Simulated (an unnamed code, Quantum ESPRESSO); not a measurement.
# ordered AlRh: electron–phonon coupling with Quantum ESPRESSO, part 2 of 5

Each step names its level of theory.

So far. Step 2 (Relaxing tightly for phonons): The largest force is now zero by symmetry and the largest stress component 0.0042 GPa. Step 3 (Ground state with pw.x): With these potentials, mesh and smearing the cell is at 0.71 GPa. The relaxed cell has a = 2.948 Å (conventional setting).

The structure was built from a prototype and need not be the compound's stable phase.

## 4. Second program, linear response: cold smearing of 0.2 eV

Level of this step: DFT LDA, scalar-relativistic, plane waves, GBRV ultrasoft pseudopotentials (Quantum ESPRESSO).

ph.x gives each mode's frequency and linewidth; λ of a mode follows from Gaussian double-delta sums over the k mesh, here at four widths.

Contents of ph.in:

```
phonons and couplings
 &inputph
    prefix='x',
    outdir='./tmp',
    tr2_ph=1.0d-15,
    fildyn='x.dyn',
    fildvscf='dvscf',
    ldisp=.true.,
    nq1=2,
    nq2=2,
    nq3=2,
    electron_phonon='simple',
    el_ph_ngauss=0,
    el_ph_sigma=0.00734986,
    el_ph_nsigma=4,
    alpha_mix(1)=0.5,
    amass(1)=26.9815,
    amass(2)=102.9055,
 /
```

On the command line:

```console
OMP_NUM_THREADS=1 mpirun -n 4 ph.x -nk 4 -in ph.in > ph.x.log
```

What it wrote:

```text
[banner, memory and clock lines left out]
Program PHONON v.7.5

     ./tmp/x.save/

     IMPORTANT: XC functional enforced from input :
     Exchange-correlation= PZ
                           (   1   1   0   0   0   0   0)
     Any further DFT definition will be discarded
     Please, verify this is what you really want

     G-vector sticks info

     negative rho (up, down):  5.310E-02 0.000E+00
     Reading collected, re-writing distributed wavefunctions in ./tmp/

     Dynamical matrices for ( 2, 2, 2)  uniform grid of q-points
     (   4 q-points):
       N         xq(1)         xq(2)         xq(3)
       1   0.000000000   0.000000000   0.000000000
       2   0.000000000   0.000000000  -0.500000000
       3   0.000000000  -0.500000000  -0.500000000
       4  -0.500000000  -0.500000000  -0.500000000

     Number and degeneracy of irreps per q-point
       N         xq(1)         xq(2)         xq(3)   N irreps
       1   0.000000000   0.000000000   0.000000000       2
        3   3
       2   0.000000000   0.000000000  -0.500000000       4
        1   2   1   2
       3   0.000000000  -0.500000000  -0.500000000       4
        1   1   2   2
       4  -0.500000000  -0.500000000  -0.500000000       2
        3   3

     Saving dvscf to file. Distribute only q points, not irreducible representations.

     Calculation of q =    0.0000000   0.0000000   0.0000000

     phonons and couplings

     bravais-lattice index     =            1
     lattice parameter (alat)  =       5.5715  a.u.
     unit-cell volume          =     172.9504 (a.u.)^3
     number of atoms/cell      =            2
     number of atomic types    =            2
     kinetic-energy cut-off    =      45.0000  Ry
     charge density cut-off    =     360.0000  Ry
     convergence threshold     =      1.0E-15
     beta                      =       0.5000
     number of iterations used =            4
     Exchange-correlation= PZ
                           (   1   1   0   0   0   0   0)

     celldm(1)=    5.57152  celldm(2)=    0.00000  celldm(3)=    0.00000
     celldm(4)=    0.00000  celldm(5)=    0.00000  celldm(6)=    0.00000

     crystal axes: (cart. coord. in units of alat)
               a(1) = (  1.0000  0.0000  0.0000 )
               a(2) = (  0.0000  1.0000  0.0000 )
               a(3) = (  0.0000  0.0000  1.0000 )

     reciprocal axes: (cart. coord. in units 2 pi/alat)
               b(1) = (  1.0000  0.0000  0.0000 )
               b(2) = (  0.0000  1.0000  0.0000 )
               b(3) = (  0.0000  0.0000  1.0000 )

     Atoms inside the unit cell:

     Cartesian axes

     site n.  atom      mass           positions (alat units)
        1  Al     26.9815   tau(    1) = (    0.00000    0.00000    0.00000  )
        2  Rh    102.9055   tau(    2) = (    0.50000    0.50000    0.50000  )

     Computing dynamical matrix for
                    q = (   0.0000000   0.0000000   0.0000000 )

     49 Sym.Ops. (with q -> -q+G )

     G cutoff =  283.0678  (  20005 G-vectors)     FFT grid: ( 36, 36, 36)
     G cutoff =  141.5339  (   7075 G-vectors)  smooth grid: ( 24, 24, 24)

     number of k points=    35  Marzari-Vanderbilt smearing, width (Ry)=  0.0147

     PseudoPot. # 1 for Al read from file:
     ./pseudo/Al.upf
     Pseudo is Ultrasoft + core correction, Zval =  3.0
     Using radial grid of  893 points,  3 beta functions with:
                l(1) =   0
                l(2) =   1
                l(3) =   2
     Q(r) pseudized with  8 coefficients,  rinner =    0.900   0.900   0.900
                                                       0.900   0.900

     PseudoPot. # 2 for Rh read from file:
     ./pseudo/Rh.upf
     Pseudo is Ultrasoft + core correction, Zval = 15.0
     Using radial grid of  969 points,  7 beta functions with:
                l(1) =   0
                l(2) =   0
                l(3) =   1
                l(4) =   1
                l(5) =   2
                l(6) =   2
                l(7) =   2
     Q(r) pseudized with  8 coefficients,  rinner =    1.200   1.200   1.200
                                                       1.200   1.200

     Mode symmetry, O_h (m-3m)  point group:

     Atomic displacements:
     There are    2 irreducible representations

     Representation     1      3 modes -  To be done

     Representation     2      3 modes -  To be done

     Alpha used in Ewald sum =   2.8000

     negative rho (up, down):  5.310E-02 0.000E+00

     Representation #   1 modes #   1   2   3

     Self-consistent Calculation

     Pert. #  1: Fermi energy shift (Ry) =     0.0000E+00     0.0000E+00
     Pert. #  2: Fermi energy shift (Ry) =     0.0000E+00     0.0000E+00
     Pert. #  3: Fermi energy shift (Ry) =     0.0000E+00     0.0000E+00

      thresh= 1.000E-02 alpha_mix =  0.500 |ddv_scf|^2 =  6.573E-06

     Pert. #  1: Fermi energy shift (Ry) =     0.0000E+00     0.0000E+00
     Pert. #  2: Fermi energy shift (Ry) =     0.0000E+00     0.0000E+00
     Pert. #  3: Fermi energy shift (Ry) =     0.0000E+00     0.0000E+00

      thresh= 2.564E-04 alpha_mix =  0.500 |ddv_scf|^2 =  3.452E-08

     Pert. #  1: Fermi energy shift (Ry) =     0.0000E+00     0.0000E+00
     Pert. #  2: Fermi energy shift (Ry) =     0.0000E+00     0.0000E+00
     Pert. #  3: Fermi energy shift (Ry) =     0.0000E+00     0.0000E+00

      thresh= 1.858E-05 alpha_mix =  0.500 |ddv_scf|^2 =  4.522E-09

     Pert. #  1: Fermi energy shift (Ry) =     0.0000E+00     0.0000E+00
     Pert. #  2: Fermi energy shift (Ry) =     0.0000E+00     0.0000E+00
     Pert. #  3: Fermi energy shift (Ry) =     0.0000E+00     0.0000E+00

      thresh= 6.724E-06 alpha_mix =  0.500 |ddv_scf|^2 =  3.958E-11

     Pert. #  1: Fermi energy shift (Ry) =     0.0000E+00     0.0000E+00
     Pert. #  2: Fermi energy shift (Ry) =     0.0000E+00     0.0000E+00
     Pert. #  3: Fermi energy shift (Ry) =     0.0000E+00     0.0000E+00

      thresh= 6.291E-07 alpha_mix =  0.500 |ddv_scf|^2 =  4.382E-13

     Pert. #  1: Fermi energy shift (Ry) =     0.0000E+00     0.0000E+00
[...]
thresh= 6.620E-08 alpha_mix =  0.500 |ddv_scf|^2 =  9.881E-15

[...]
thresh= 9.940E-09 alpha_mix =  0.500 |ddv_scf|^2 =  1.009E-16

     End of self-consistent calculation

     Convergence has been achieved

     Representation #   2 modes #   4   5   6

     Self-consistent Calculation

[...]
thresh= 1.000E-02 alpha_mix =  0.500 |ddv_scf|^2 =  2.312E-08

[...]
thresh= 1.521E-05 alpha_mix =  0.500 |ddv_scf|^2 =  3.553E-09

[...]
thresh= 5.961E-06 alpha_mix =  0.500 |ddv_scf|^2 =  4.136E-10

[...]
k = 0.2500 0.2500 0.3750 (   886 PWs)   bands (ev):

[...]
k = 0.2500 0.2500-0.5000 (   904 PWs)   bands (ev):

[...]
k = 0.2500 0.3750 0.3750 (   892 PWs)   bands (ev):

[...]
k =-0.2500-0.1250-0.1250 (   882 PWs)   bands (ev):

[...]
k = 0.2500 0.3750-0.5000 (   884 PWs)   bands (ev):

[...]
k =-0.2500-0.1250-1.0000 (   885 PWs)   bands (ev):

[...]
k = 0.2500-0.5000-0.5000 (   880 PWs)   bands (ev):

[...]
k =-0.2500-1.0000-1.0000 (   868 PWs)   bands (ev):

[...]
k = 0.3750 0.3750 0.3750 (   895 PWs)   bands (ev):

[...]
k =-0.1250-0.1250-0.1250 (   883 PWs)   bands (ev):

[...]
k = 0.3750 0.3750-0.5000 (   896 PWs)   bands (ev):

[...]
38.7467  39.9790

          k =-0.1250-0.1250-1.0000 (   873 PWs)   bands (ev):

[...]
34.8796  35.1067

          k = 0.3750-0.5000-0.5000 (   892 PWs)   bands (ev):

   -29.9465 -29.9465 -29.9208  10.5187  10.9865  10.9865  15.4396  16.4138
    18.9051  18.9051  19.1705  20.1078  23.9241  24.8229  24.8229  28.3606
    39.9006  41.6957

          k =-0.1250-1.0000-1.0000 (   888 PWs)   bands (ev):

   -29.8391 -29.8121 -29.8121   6.0600  11.7904  11.7962  14.8377  14.8377
    15.1652  20.5633  22.5076  22.5076  26.1609  27.6749  31.7089  34.9565
    34.9565  36.7052

          k =-0.5000-0.5000-0.5000 (   912 PWs)   bands (ev):

   -29.9438 -29.9438 -29.9438  10.7547  10.7547  10.7547  16.4259  16.4259
    18.6619  19.7602  19.7602  19.7602  23.8162  23.8162  23.8162  27.1810
    41.9816  41.9816

          k =-1.0000-1.0000-1.0000 (   895 PWs)   bands (ev):

   -29.8142 -29.8142 -29.8142   5.7574  11.6971  11.6971  15.1341  15.1341
    15.1341  21.9699  21.9699  21.9699  26.6600  26.6600  30.7101  36.7701
    36.7701  36.7701

     the Fermi energy is    16.9521 ev

     Writing config to output data dir ./tmp/_ph0/x.q_4/x.save/ :
     XML data file

     phonons and couplings

     bravais-lattice index     =            1
     lattice parameter (alat)  =       5.5715  a.u.
     unit-cell volume          =     172.9504 (a.u.)^3
     number of atoms/cell      =            2
     number of atomic types    =            2
     kinetic-energy cut-off    =      45.0000  Ry
     charge density cut-off    =     360.0000  Ry
     convergence threshold     =      1.0E-15
     beta                      =       0.5000
     number of iterations used =            4
     Exchange-correlation= PZ
                           (   1   1   0   0   0   0   0)

     celldm(1)=    5.57152  celldm(2)=    0.00000  celldm(3)=    0.00000
     celldm(4)=    0.00000  celldm(5)=    0.00000  celldm(6)=    0.00000

     crystal axes: (cart. coord. in units of alat)
               a(1) = (  1.0000  0.0000  0.0000 )
               a(2) = (  0.0000  1.0000  0.0000 )
               a(3) = (  0.0000  0.0000  1.0000 )

     reciprocal axes: (cart. coord. in units 2 pi/alat)
               b(1) = (  1.0000  0.0000  0.0000 )
               b(2) = (  0.0000  1.0000  0.0000 )
               b(3) = (  0.0000  0.0000  1.0000 )

     Atoms inside the unit cell:

     Cartesian axes

     site n.  atom      mass           positions (alat units)
        1  Al     26.9815   tau(    1) = (    0.00000    0.00000    0.00000  )
        2  Rh    102.9055   tau(    2) = (    0.50000    0.50000    0.50000  )

     Computing dynamical matrix for
                    q = (  -0.5000000  -0.5000000  -0.5000000 )

     49 Sym.Ops. (with q -> -q+G )

     G cutoff =  283.0678  (  20005 G-vectors)     FFT grid: ( 36, 36, 36)
     G cutoff =  141.5339  (   7075 G-vectors)  smooth grid: ( 24, 24, 24)

     number of k points=    70  Marzari-Vanderbilt smearing, width (Ry)=  0.0147

     PseudoPot. # 1 for Al read from file:
     ./pseudo/Al.upf
     Pseudo is Ultrasoft + core correction, Zval =  3.0
     Using radial grid of  893 points,  3 beta functions with:
[...]
l(3) =   2
     Q(r) pseudized with  8 coefficients,  rinner =    0.900   0.900   0.900
                                                       0.900   0.900

     PseudoPot. # 2 for Rh read from file:
     ./pseudo/Rh.upf
     Pseudo is Ultrasoft + core correction, Zval = 15.0
     Using radial grid of  969 points,  7 beta functions with:
                l(1) =   0
                l(2) =   0
                l(3) =   1
                l(4) =   1
                l(5) =   2
                l(6) =   2
                l(7) =   2
     Q(r) pseudized with  8 coefficients,  rinner =    1.200   1.200   1.200
                                                       1.200   1.200

     Mode symmetry, O_h (m-3m)  point group:

     Atomic displacements:
     There are    2 irreducible representations

     Representation     1      3 modes -  To be done

     Representation     2      3 modes -  To be done

     Alpha used in Ewald sum =   2.8000

     negative rho (up, down):  5.310E-02 0.000E+00

     Representation #   1 modes #   1   2   3

     Self-consistent Calculation

[...]
thresh= 8.334E-08 alpha_mix =  0.500 |ddv_scf|^2 =  3.637E-14

      thresh= 1.907E-08 alpha_mix =  0.500 |ddv_scf|^2 =  5.879E-17

     End of self-consistent calculation

     Convergence has been achieved

     Representation #   2 modes #   4   5   6

     Self-consistent Calculation

      thresh= 1.000E-02 alpha_mix =  0.500 |ddv_scf|^2 =  4.784E-08

      thresh= 2.187E-05 alpha_mix =  0.500 |ddv_scf|^2 =  3.688E-09

      thresh= 6.073E-06 alpha_mix =  0.500 |ddv_scf|^2 =  6.193E-10

      thresh= 2.489E-06 alpha_mix =  0.500 |ddv_scf|^2 =  3.109E-13

      thresh= 5.576E-08 alpha_mix =  0.500 |ddv_scf|^2 =  9.270E-15

      thresh= 9.628E-09 alpha_mix =  0.500 |ddv_scf|^2 =  6.913E-16

     End of self-consistent calculation

     Convergence has been achieved

     Number of q in the star =    1
     List of q in the star:
          1  -0.500000000  -0.500000000  -0.500000000

     Diagonalizing the dynamical matrix

     q = (   -0.500000000  -0.500000000  -0.500000000 )

 **************************************************************************
     freq (    1) =       6.097985 [THz] =     203.406885 [cm-1]
     freq (    2) =       6.097985 [THz] =     203.406885 [cm-1]
     freq (    3) =       6.097985 [THz] =     203.406885 [cm-1]
     freq (    4) =      10.213018 [THz] =     340.669605 [cm-1]
     freq (    5) =      10.213018 [THz] =     340.669605 [cm-1]
     freq (    6) =      10.213018 [THz] =     340.669605 [cm-1]
 **************************************************************************

     Mode symmetry, O_h (m-3m)  point group:

     freq (   1-   3) =        203.4  [cm-1]   --> T_2g G_25' G_5+
     freq (   4-   6) =        340.7  [cm-1]   --> T_1u G_15  G_4-

     Gaussian Broadening:   0.007 Ry, ngauss=   0
     DOS =  7.287787 states/spin/Ry/Unit Cell at Ef= 16.933021 eV
     double delta at Ef =  8.405539
[...]
Gaussian Broadening:   0.015 Ry, ngauss=   0
     DOS =  5.303199 states/spin/Ry/Unit Cell at Ef= 16.926521 eV
     double delta at Ef = 38.756337
[...]
Gaussian Broadening:   0.022 Ry, ngauss=   0
     DOS =  4.728581 states/spin/Ry/Unit Cell at Ef= 16.898970 eV
     double delta at Ef = 43.397729
[...]
lambda(    5)=  0.0002   gamma=    0.08 GHz
     lambda(    6)=  0.0002   gamma=    0.08 GHz

     Gaussian Broadening:   0.029 Ry, ngauss=   0
     DOS =  4.385794 states/spin/Ry/Unit Cell at Ef= 16.863919 eV
     double delta at Ef = 40.635243
     lambda(    1)=  0.0737   gamma=   11.47 GHz
     lambda(    2)=  0.0737   gamma=   11.47 GHz
     lambda(    3)=  0.0737   gamma=   11.47 GHz
     lambda(    4)=  0.0005   gamma=    0.22 GHz
     lambda(    5)=  0.0005   gamma=    0.22 GHz
     lambda(    6)=  0.0005   gamma=    0.22 GHz
```

Numbers from this step:

```yaml
highest_frequency_solved_or_plainly_interpolated: 394.7 cm⁻¹
omega_log_against_width: 41.19, 36.91, 33.82, 32.14 meV, at widths 0.1 to 0.4 eV
```

As ph.x prints them, no sum rule imposed; at the zone centre the sum is no linewidth. Double-delta sums:

```
 q1   q2   q3  star  mode  omega (meV)  lambda_q, sigma 0.1 eV  lambda_q, sigma 0.2 eV  lambda_q, sigma 0.3 eV  lambda_q, sigma 0.4 eV  half width at sigma 0.2 (meV)
  0    0    0     1     1      -0.8168                       0                       0                       0                       0                              0
  0    0    0     1     2      -0.8168                       0                       0                       0                       0                              0
  0    0    0     1     3      -0.8168                       0                       0                       0                       0                              0
  0    0    0     1     4        36.58                       0                       0                 1.00e-4                 2.00e-4                              0
  0    0    0     1     5        36.58                       0                       0                 1.00e-4                 2.00e-4                              0
  0    0    0     1     6        36.58                       0                       0                 1.00e-4                 2.00e-4                              0
  0    0  0.5     3     1        17.43                 2.00e-4                  0.0056                  0.0093                  0.0146                       0.002068
  0    0  0.5     3     2        17.43                 2.00e-4                  0.0056                  0.0093                  0.0146                       0.002068
  0    0  0.5     3     3        28.05                  0.1029                  0.0416                  0.0247                  0.0177                        0.04003
  0    0  0.5     3     4        35.46                       0                 7.00e-4                  0.0014                  0.0017                       0.001075
  0    0  0.5     3     5        35.46                       0                 7.00e-4                  0.0014                  0.0017                       0.001075
  0    0  0.5     3     6        48.94                  0.7759                  0.3684                  0.2405                  0.1849                           1.08
  0  0.5  0.5     3     1        18.86                  0.0015                  0.0491                  0.0545                  0.0445                        0.02142
  0  0.5  0.5     3     2         20.9                  0.0654                  0.0265                  0.0213                  0.0221                        0.01414
  0  0.5  0.5     3     3         20.9                  0.0654                  0.0265                  0.0213                  0.0221                        0.01414
  0  0.5  0.5     3     4        32.63                 1.00e-4                  0.0026                  0.0028                  0.0026                       0.003433
  0  0.5  0.5     3     5        43.31                  0.0052                  0.0032                  0.0037                  0.0043                       0.007361
  0  0.5  0.5     3     6        43.31                  0.0052                  0.0032                  0.0037                  0.0043                       0.007361
0.5  0.5  0.5     1     1        25.22                  0.0091                  0.0568                  0.0735                  0.0737                        0.04421
0.5  0.5  0.5     1     2        25.22                  0.0091                  0.0568                  0.0735                  0.0737                        0.04421
0.5  0.5  0.5     1     3        25.22                  0.0091                  0.0568                  0.0735                  0.0737                        0.04421
0.5  0.5  0.5     1     4        42.24                       0                       0                 2.00e-4                 5.00e-4                              0
0.5  0.5  0.5     1     5        42.24                       0                       0                 2.00e-4                 5.00e-4                              0
0.5  0.5  0.5     1     6        42.24                       0                       0                 2.00e-4                 5.00e-4                              0
```

Mean over the q mesh without its centre; few wavevectors enter, so none of the widths can be taken as converged. The coupling constant λ, lambda by Gaussian width:

| Gaussian width (eV) | coupling constant λ, lambda |
| --- | --- |
| 0.100 | 0.442 |
| 0.200 | 0.253 |
| 0.300 | 0.200 |
| 0.400 | 0.175 |

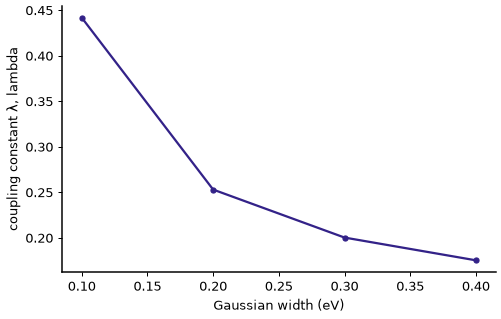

Coupling constant λ, lambda against Gaussian width.

λ runs from 0.442 at 0.1 eV to 0.175 at 0.4 eV.

(Continued in part 3 of 5.)

[Logs are printed without paths, hosts, clocks, repeated set-up lines and the standing remarks that a program may print on its own settings, such as how far it seeks lower states.]

[Hosts, paths, dates, database ids (printed as entryN), source tags and the programs' standing remarks are cut or masked in the printed files.]
